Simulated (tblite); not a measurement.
## CH3ClF3Si (charge −1): relaxed scan

The run: relaxed scan of CH3ClF3Si, charge −1, SMILES C[Si-](F)(F)(F)Cl. Method and program: GFN2-xTB relaxed scan under a harmonic restraint, gas phase (tblite 0.8.0).

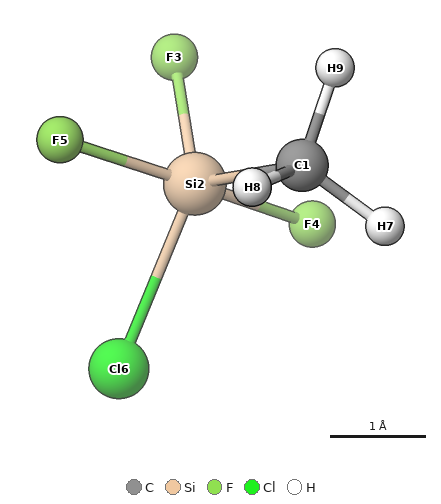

Fig. 1: The input geometry (ball-and-stick view, seen at a tilt; atoms are numbered from 1 in the order of the input).

The input
```
{"job": {"xc": "GFN2-xTB", "basis": "xTB", "coordinate": [["a", [2, 1, 3], 0.5], ["a", [2, 1, 4], 0.5], ["a", [2, 1, 0], -0.5], ["a", [2, 1, 5], -0.5]], "kind": "drive"}, "charge": -1, "multiplicity": 1}
C     -1.134718     0.058201    -0.066752
Si     0.756315    -0.058731     0.099478
F      1.338924    -0.740511     1.476460
F      0.887472    -1.597619    -0.590133
F      0.941927     1.427588     0.884901
Cl     1.797844     0.732838    -1.562967
H     -1.497467    -0.519621    -0.909748
H     -1.461786     1.085256    -0.186925
H     -1.600055    -0.335391     0.831457
```

The first line tells a small driver script what to run in tblite; the rest is the geometry in Å.

Launched with:
```bash
OMP_NUM_THREADS=1 python <driver script> task.json out
```

The program's output
```
point  coordinate     E/eV
  0    -29.400     -669.09557
  1    -21.600     -669.02811
  2    -13.500     -668.93219
  3     -5.100     -668.82548
  4      3.500     -668.72461
  5     12.400     -668.64660
  6     21.300     -668.60386
  7     30.000     -668.59471
```

Results in brief

```tsv
quantity	value
outcome	converged
hardware	1 CPU thread, shared host
wall time	0.75 s
peak memory	0.19 GiB
```

Hardware used: one thread of Intel Xeon Platinum 8581C. The machine was shared with other jobs.
